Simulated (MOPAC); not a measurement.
**Frequency calculation of CCl$_{2}$FNOSi (part 1 of 2)**

System: CCl$_{2}$FNOSi.
Method: PM6-DH+, closed shell, dispersion DH+ (MOPAC 23.2.5).

The geometry was optimised with PM6-DH+.

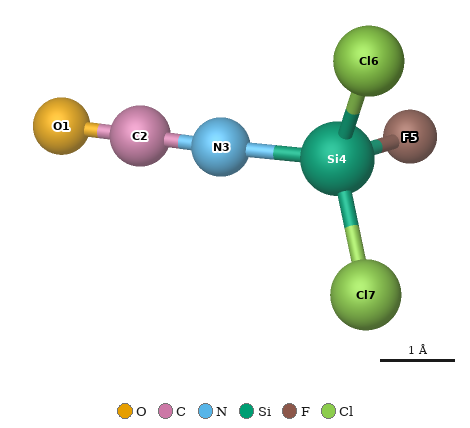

The structure (ball-and-stick view, seen at a tilt; atoms are numbered from 1 in the order of the input). Bond lengths as drawn: Cl–Si 1.97 Å, C–N 1.22 Å, C–O 1.17 Å, F–Si 1.57 Å and N–Si 1.68 Å.

The input (ccl2fnosi.mop)
```
FORCE THERMO PM6-DH+ AUX(PRECISION=6) THREADS=1
CCl2FNOSi, PM6-DH+

O -0.581193 1 -3.080501 1 -0.252862 1
C -0.349145 1 -1.936820 1 -0.139537 1
N -0.086754 1 -0.751915 1 0.012939 1
Si 0.171635 1 0.908224 1 0.052324 1
F -0.508130 1 1.592655 1 -1.185189 1
Cl -0.681398 1 1.724652 1 1.634506 1
Cl 2.092894 1 1.334152 1 -0.105370 1
```

Hardware: 1 thread of AMD EPYC (Zen 3), 64 GiB of memory available, shared host.

Launch command:
```bash
mopac ccl2fnosi.mop
```

What the program printed
```
MOPAC v23.2.5
PM6-DH+ CALCULATION RESULTS

 *  PM6-DH+    - CORRECT DISPERSION AND HYDROGEN BOND TERMS USING PM6-DH+
 *  FORCE      - FORCE CALCULATION SPECIFIED
 *  THREADS=1  - MULTI-THREADING NOT USED
 *  AUX        - OUTPUT AUXILIARY INFORMATION
 *  THERMO     - THERMODYNAMIC QUANTITIES TO BE CALCULATED
FORCE THERMO PM6-DH+ AUX(PRECISION=6) THREADS=1
 CCl2FNOSi, PM6-DH+

   ATOM   CHEMICAL          X               Y               Z
  NUMBER   SYMBOL      (ANGSTROMS)     (ANGSTROMS)     (ANGSTROMS)

     1       O         -0.58119300  *  -3.08050100  *  -0.25286200  *
     2       C         -0.34914500  *  -1.93682000  *  -0.13953700  *
     3       N         -0.08675400  *  -0.75191500  *   0.01293900  *
     4      Si          0.17163500  *   0.90822400  *   0.05232400  *
     5       F         -0.50813000  *   1.59265500  *  -1.18518900  *
     6      Cl         -0.68139800  *   1.72465200  *   1.63450600  *
     7      Cl          2.09289400  *   1.33415200  *  -0.10537000  *

          CARTESIAN COORDINATES

    NO.       ATOM           X           Y           Z

     1         O         -0.5812     -3.0805     -0.2529
     2         C         -0.3491     -1.9368     -0.1395
     3         N         -0.0868     -0.7519      0.0129
     4        Si          0.1716      0.9082      0.0523
     5         F         -0.5081      1.5927     -1.1852
     6        Cl         -0.6814      1.7247      1.6345
     7        Cl          2.0929      1.3342     -0.1054

 "Third-Generation Hydrogen-Bonding Corrections for Semiempirical QM Methods and Force Fields"

           Empirical Formula: C N O Si F Cl2  =     7 atoms

      MOLECULAR POINT GROUP   :   Cs

      RHF CALCULATION, NO. OF DOUBLY OCCUPIED LEVELS = 20

          *********************************************
          *                                           *
          *                 WARNING                   *
          *                                           *
          *********************************************

          Dispersion parameters missing for Silicon

          *********************************************
          *                                           *
          *              END OF WARNING               *
          *                                           *
          *********************************************

          HEAT OF FORMATION =    -226.058539 KCALS/MOLE

          CARTESIAN COORDINATE DERIVATIVES

   NUMBER  ATOM         X            Y            Z

     1       O      0.000487    -0.000502    -0.000306
     2       C     -0.001169     0.000909     0.000717
     3       N      0.000536    -0.000810    -0.000944
     4      Si     -0.000820    -0.000571     0.001012
     5       F     -0.000261     0.000843    -0.000500
     6      Cl      0.000440    -0.000143    -0.000066
     7      Cl      0.000776     0.000266     0.000073

 DIPOLE           X         Y         Z       TOTAL
 POINT-CHG.     0.645     1.258     0.000     1.414
 HYBRID        -0.753    -0.515    -0.000     0.913
 SUM           -0.109     0.743     0.000     0.751

          GRADIENT NORM =   0.00301

          TIME FOR SCF CALCULATION =    0.02

          TIME FOR DERIVATIVES     =    0.01

          MOLECULAR WEIGHT =  160.01

          ROTATIONAL CONSTANTS IN CM(-1)

          A =    0.06251052   B =    0.03319803   C =    0.02702787

           PRINCIPAL MOMENTS OF INERTIA IN UNITS OF 10**(-40)*GRAM-CM**2

          A =      447.8086   B =      843.2053   C =     1035.6996

          ORIENTATION OF MOLECULE IN FORCE CALCULATION

    NO.       ATOM         X         Y         Z

     1          O      -3.6933   -0.0812   -0.0000
     2          C      -2.5208   -0.0812   -0.0000
     3          N      -1.2984   -0.0405   -0.0000
     4         Si       0.3760   -0.1856   -0.0000
     5          F       0.7894   -1.6992   -0.0004
     6         Cl       1.1564    0.5693   -1.6488
     7         Cl       1.1564    0.5685    1.6491

    FIRST DERIVATIVES WILL BE USED IN THE CALCULATION OF SECOND DERIVATIVES

          ESTIMATED TIME TO COMPLETE CALCULATION =        0.98 SECONDS

    FOR POINT-GROUP Cs   THERE ARE   2 UNIQUE SYMMETRY FUNCTIONS.

 STEP:   1 TIME =     0.02 SECS, INTEGRAL =      0.02 TIME LEFT: 172799.95
 STEP:   2 TIME =     0.02 SECS, INTEGRAL =      0.05 TIME LEFT: 172799.93
 STEP:   3 TIME =     0.02 SECS, INTEGRAL =      0.07 TIME LEFT: 172799.91
 STEP:   4 TIME =     0.02 SECS, INTEGRAL =      0.09 TIME LEFT: 172799.88
 STEP:   5 TIME =     0.02 SECS, INTEGRAL =      0.12 TIME LEFT: 172799.86
 STEP:   6 TIME =     0.02 SECS, INTEGRAL =      0.13 TIME LEFT: 172799.84
 STEP:   7 TIME =     0.02 SECS, INTEGRAL =      0.15 TIME LEFT: 172799.83
 STEP:   8 TIME =     0.02 SECS, INTEGRAL =      0.17 TIME LEFT: 172799.80
 STEP:   9 TIME =     0.02 SECS, INTEGRAL =      0.20 TIME LEFT: 172799.78
 STEP:  10 TIME =     0.02 SECS, INTEGRAL =      0.21 TIME LEFT: 172799.77
 STEP:  11 TIME =     0.02 SECS, INTEGRAL =      0.23 TIME LEFT: 172799.75
 STEP:  12 TIME =     0.02 SECS, INTEGRAL =      0.25 TIME LEFT: 172799.73
 STEP:  13 TIME =     0.02 SECS, INTEGRAL =      0.27 TIME LEFT: 172799.70
 STEP:  14 TIME =     0.02 SECS, INTEGRAL =      0.30 TIME LEFT: 172799.68
 STEP:  15 TIME =     0.02 SECS, INTEGRAL =      0.31 TIME LEFT: 172799.66
 STEP:  16 TIME =     0.02 SECS, INTEGRAL =      0.33 TIME LEFT: 172799.65
 STEP:  17 TIME =     0.02 SECS, INTEGRAL =      0.34 TIME LEFT: 172799.63
 STEP:  18 TIME =     0.02 SECS, INTEGRAL =      0.36 TIME LEFT: 172799.62
 STEP:  19                       INTEGRAL =      0.36 TIME LEFT: 172799.62
 STEP:  20                       INTEGRAL =      0.36 TIME LEFT: 172799.62
 STEP:  21                       INTEGRAL =      0.36 TIME LEFT: 172799.62

(To convert to Hartree/Bohr^2, multiply by (10^(-21) x N x a0^2)/(4.184 x 627.51) =  0.0642)

           FORCE MATRIX IN MILLIDYNES/ANGSTROM

                  O  1       C  2       N  3      Si  4       F  5      Cl  6
 ------------------------------------------------------------------------------
     O    1  15.571704
     C    2  13.559659  26.573858
     N    3   2.479937  11.271391  17.393529
    Si    4   0.536000   1.989492   3.263582   9.355427
     F    5   0.046431   0.119814   0.309672   3.380451   3.860234
    Cl    6   0.049379   0.103408   0.279068   2.701043   0.421658   3.174522
    Cl    7   0.049389   0.103433   0.278955   2.701008   0.421626   0.184119

                 Cl  7
 ------------------
    Cl    7   3.174522

          HEAT OF FORMATION =    -226.058539 KCALS/MOLE

          ZERO POINT ENERGY      12.255 KCAL/MOL

           NORMAL COORDINATE ANALYSIS (Total motion = 1 Angstrom)

   Root No.       1         2         3         4         5         6         7         8

                 1 A"      1 A'      2 A'      2 A"      3 A'      4 A'      3 A"      5 A'

                  60.1      71.5     141.0     206.7     231.2     275.1     285.9     461.8

           1   -0.0000    0.0103   -0.0871    0.0000   -0.1352   -0.0366    0.0000   -0.1361
           2   -0.0001    0.2521    0.0318    0.0000    0.0226   -0.0688    0.0000   -0.0347
           3    0.3033    0.0001    0.0000   -0.0746    0.0000   -0.0000   -0.0492   -0.0000
           4   -0.0000    0.0107   -0.0863   -0.0000   -0.1316   -0.0362   -0.0000   -0.1198
           5   -0.0000    0.0284   -0.0479   -0.0000   -0.0285    0.1206   -0.0000    0.0770
           6    0.0797    0.0000   -0.0000    0.1167   -0.0000    0.0000    0.0831    0.0000
           7    0.0000    0.0171   -0.0823   -0.0000   -0.1246   -0.0353   -0.0000   -0.0978
           8    0.0000   -0.2400   -0.1482   -0.0001   -0.1031    0.2947   -0.0001    0.0329
           9   -0.1820   -0.0001   -0.0000    0.3607   -0.0000    0.0001    0.2072    0.0000
          10    0.0000    0.0265   -0.0731    0.0000   -0.0840   -0.0517    0.0000   -0.0052
          11    0.0000   -0.0814   -0.0754    0.0000    0.1093   -0.0792    0.0000   -0.1105
          12   -0.0801   -0.0000   -0.0000   -0.0098    0.0000   -0.0000   -0.1067   -0.0000
          13    0.0000    0.2250   -0.0715    0.0000    0.1348    0.2394   -0.0000    0.0354
          14    0.0000   -0.0270   -0.0741    0.0001    0.1706   -0.0180   -0.0001   -0.1706
          15   -0.0325   -0.0000   -0.0000   -0.2303    0.0000   -0.0000    0.2787   -0.0000
          16    0.1609   -0.0783    0.0986    0.0851    0.0746   -0.0223    0.0563    0.0629
          17   -0.0075    0.0252    0.0799   -0.0591   -0.0689   -0.0269    0.0997    0.0778
          18   -0.0056   -0.0009    0.1742   -0.0086   -0.0291    0.0746   -0.0763   -0.1306
          19   -0.1609   -0.0783    0.0986   -0.0851    0.0746   -0.0223   -0.0563    0.0629
          20    0.0075    0.0252    0.0800    0.0592   -0.0689   -0.0269   -0.0997    0.0778
          21   -0.0056    0.0009   -0.1742   -0.0086    0.0290   -0.0746   -0.0763    0.1307

   Root No.       9        10        11        12        13        14        15

                 4 A"      6 A'      5 A"      7 A'      8 A'      9 A'     10 A'

                 494.5     499.6     624.5     696.2     766.2    1492.6    2265.5

           1    0.0000    0.0117   -0.0000   -0.1906   -0.1369   -0.3701   -0.2105
           2    0.0001   -0.1966   -0.0000    0.0045   -0.0048   -0.0003    0.0003
           3   -0.2169   -0.0001    0.0055    0.0000   -0.0000   -0.0000   -0.0000
           4   -0.0000    0.0105    0.0000   -0.1296   -0.0834    0.0540    0.5517
           5   -0.0001    0.4941    0.0000   -0.0137    0.0053   -0.0133    0.0060
           6    0.5440    0.0001   -0.0002   -0.0000    0.0000   -0.0000    0.0000
           7    0.0000    0.0224    0.0000   -0.0846   -0.0441    0.5079   -0.2269
           8    0.0001   -0.2115    0.0000    0.0195    0.0341   -0.0003   -0.0041
           9   -0.2119   -0.0001   -0.0527    0.0000    0.0000    0.0000   -0.0000
          10    0.0000    0.0142   -0.0000    0.2692    0.2176   -0.0636   -0.0062
          11    0.0000    0.0212   -0.0001    0.1600   -0.2604    0.0070   -0.0006
          12   -0.0048    0.0000    0.4935    0.0000   -0.0001    0.0000   -0.0000
          13    0.0000   -0.0187    0.0000    0.0194   -0.1007   -0.0007    0.0018
          14    0.0000    0.0191    0.0000   -0.1572    0.3574   -0.0005   -0.0015
          15   -0.0113    0.0000   -0.0315   -0.0000    0.0001   -0.0000   -0.0000
          16   -0.0023   -0.0095    0.0787   -0.0301   -0.0055   -0.0006    0.0008
          17   -0.0035   -0.0111    0.0745   -0.0238    0.0008   -0.0003    0.0004
          18    0.0036    0.0164   -0.1778    0.0466    0.0035    0.0005   -0.0008
          19    0.0023   -0.0095   -0.0787   -0.0301   -0.0055   -0.0006    0.0008
          20    0.0035   -0.0111   -0.0744   -0.0238    0.0008   -0.0003    0.0004
          21    0.0036   -0.0164   -0.1779   -0.0466   -0.0035   -0.0005    0.0008

           MASS-WEIGHTED COORDINATE ANALYSIS (NORMAL COORDINATES)

   Root No.       1         2         3         4         5         6         7         8

                 1 A"      1 A'      2 A'      2 A"      3 A'      4 A'      3 A"      5 A'

                  60.1      71.5     141.0     206.7     231.2     275.1     285.9     461.8

           1   -0.0000    0.0219   -0.1649    0.0000   -0.3068   -0.0801    0.0000   -0.2889
           2   -0.0002    0.5389    0.0603    0.0000    0.0512   -0.1504    0.0000   -0.0736
           3    0.6025    0.0001    0.0000   -0.1520    0.0000   -0.0000   -0.1001   -0.0000
           4   -0.0000    0.0197   -0.1416   -0.0000   -0.2587   -0.0686   -0.0000   -0.2204
           5   -0.0000    0.0527   -0.0786   -0.0001   -0.0561    0.2283   -0.0000    0.1417
           6    0.1371    0.0000   -0.0000    0.2061   -0.0000    0.0001    0.1466    0.0000
           7    0.0000    0.0342   -0.1458   -0.0000   -0.2644   -0.0722   -0.0000   -0.1942
           8    0.0001   -0.4800   -0.2626   -0.0002   -0.2189    0.6027   -0.0001    0.0653
           9   -0.3383   -0.0001   -0.0001    0.6878   -0.0001    0.0002    0.3946    0.0000
          10    0.0000    0.0752   -0.1833    0.0000   -0.2527   -0.1499    0.0000   -0.0147
          11    0.0001   -0.2305   -0.1892    0.0000    0.3286   -0.2294    0.0001   -0.3110
          12   -0.2107   -0.0001   -0.0000   -0.0265    0.0001   -0.0001   -0.2877   -0.0001
          13    0.0000    0.5241   -0.1475    0.0000    0.3333    0.5703   -0.0000    0.0819
          14    0.0000   -0.0628   -0.1529    0.0001    0.4219   -0.0429   -0.0002   -0.3948
          15   -0.0703   -0.0000   -0.0000   -0.5114    0.0001   -0.0000    0.6183   -0.0001
          16    0.4758   -0.2491    0.2780    0.2582    0.2519   -0.0725    0.1706    0.1988
          17   -0.0221    0.0801    0.2252   -0.1795   -0.2327   -0.0876    0.3021    0.2460
          18   -0.0165   -0.0028    0.4911   -0.0262   -0.0982    0.2426   -0.2312   -0.4129
          19   -0.4758   -0.2491    0.2780   -0.2582    0.2519   -0.0725   -0.1706    0.1988
          20    0.0221    0.0801    0.2254    0.1795   -0.2327   -0.0875   -0.3020    0.2458
          21   -0.0164    0.0028   -0.4910   -0.0261    0.0981   -0.2426   -0.2314    0.4130

   Root No.       9        10        11        12        13        14        15

                 4 A"      6 A'      5 A"      7 A'      8 A'      9 A'     10 A'

                 494.5     499.6     624.5     696.2     766.2    1492.6    2265.5

           1    0.0000    0.0226   -0.0000   -0.3643   -0.2185   -0.6065   -0.3732
           2    0.0001   -0.3813   -0.0000    0.0085   -0.0076   -0.0004    0.0006
           3   -0.3903   -0.0001    0.0070    0.0000   -0.0000   -0.0000   -0.0000
           4   -0.0000    0.0177    0.0000   -0.2146   -0.1153    0.0767    0.8477
           5   -0.0002    0.8302    0.0000   -0.0227    0.0073   -0.0189    0.0092
           6    0.8481    0.0002   -0.0002   -0.0000    0.0000   -0.0000    0.0000
           7    0.0000    0.0407    0.0000   -0.1512   -0.0659    0.7788   -0.3764
           8    0.0001   -0.3839    0.0000    0.0349    0.0509   -0.0005   -0.0068
           9   -0.3568   -0.0001   -0.0625    0.0000    0.0000    0.0000   -0.0000
          10    0.0000    0.0365   -0.0000    0.6816    0.4600   -0.1382   -0.0146
          11    0.0000    0.0544   -0.0002    0.4052   -0.5505    0.0153   -0.0015
          12   -0.0114    0.0000    0.8281    0.0001   -0.0001    0.0000   -0.0000
          13    0.0000   -0.0394    0.0000    0.0405   -0.1750   -0.0012    0.0034
          14    0.0000    0.0404    0.0000   -0.3273    0.6214   -0.0008   -0.0028
          15   -0.0222    0.0000   -0.0435   -0.0001    0.0002   -0.0000   -0.0000
          16   -0.0062   -0.0274    0.1485   -0.0858   -0.0130   -0.0014    0.0022
          17   -0.0093   -0.0319    0.1405   -0.0678    0.0020   -0.0007    0.0009
          18    0.0096    0.0474   -0.3353    0.1325    0.0083    0.0012   -0.0020
          19    0.0062   -0.0274   -0.1485   -0.0858   -0.0130   -0.0014    0.0022
          20    0.0093   -0.0319   -0.1403   -0.0677    0.0020   -0.0007    0.0009
          21    0.0096   -0.0474   -0.3353   -0.1325   -0.0083   -0.0012    0.0020

          DESCRIPTION OF VIBRATIONS

 VIBRATION          1    1A"         ATOM PAIR     ENERGY CONTRIBUTION    RADIAL
 FREQUENCY            60.06         C 2 -- N 3         +24.1% (215.9%)      0.0%
 TRANSITION DIPOLE   0.0394         N 3 -- Si4         +22.3% (208.0%)      0.0%
 TRAVEL (Ang.)       0.4322         Si4 -- F 5         +16.6% (179.1%)      0.0%
 REDUCED MASS        6.0113         Si4 -- Cl7         +15.5% (173.0%)      0.1%
 EFFECTIVE MASS     32.4046         Si4 -- Cl6         +15.5% (173.0%)      0.1%
 FORCE CONSTANT      0.0128

 VIBRATION          2    1A'         ATOM PAIR     ENERGY CONTRIBUTION    RADIAL
 FREQUENCY            71.51         N 3 -- Si4         +24.0% (230.5%)      0.6%
 TRANSITION DIPOLE   0.1306         C 2 -- N 3         +20.5% (212.9%)      0.0%
 TRAVEL (Ang.)       0.4850         Si4 -- Cl6         +17.3% (195.9%)      0.0%
 REDUCED MASS        4.0094         Si4 -- Cl7         +17.3% (195.9%)      0.0%
 EFFECTIVE MASS     26.8266         Si4 -- F 5         +13.3% (171.6%)      0.8%
 FORCE CONSTANT      0.0121

 VIBRATION          3    2A'         ATOM PAIR     ENERGY CONTRIBUTION    RADIAL
 FREQUENCY           141.02         C 2 -- N 3         +25.5% (172.7%)      0.3%
 TRANSITION DIPOLE   0.3505         N 3 -- Si4         +25.0% (171.0%)     28.1%
 TRAVEL (Ang.)       0.2190         O 1 -- C 2         +19.6% (151.4%)      2.7%
 REDUCED MASS        9.9721         Si4 -- Cl6         +11.0% (113.4%)      0.8%
 EFFECTIVE MASS     33.8614         Si4 -- Cl7         +11.0% (113.4%)      0.8%
 FORCE CONSTANT      0.1169

 VIBRATION          4    2A"         ATOM PAIR     ENERGY CONTRIBUTION    RADIAL
 FREQUENCY           206.75         N 3 -- Si4         +40.3% ( 87.2%)      0.0%
 TRANSITION DIPOLE   0.2608         C 2 -- N 3         +25.9% ( 69.9%)      0.0%
 TRAVEL (Ang.)       0.2512         O 1 -- C 2         +17.1% ( 56.8%)      0.0%
 REDUCED MASS        5.1672         Si4 -- F 5         +13.3% ( 50.2%)      0.0%
 EFFECTIVE MASS     18.9921
 FORCE CONSTANT      0.1301
```

The MOPAC run behind this (7 atoms in its input) took 0.47 s of wall time on one thread of AMD EPYC 7R43 (Zen 3). The machine was shared with other jobs.
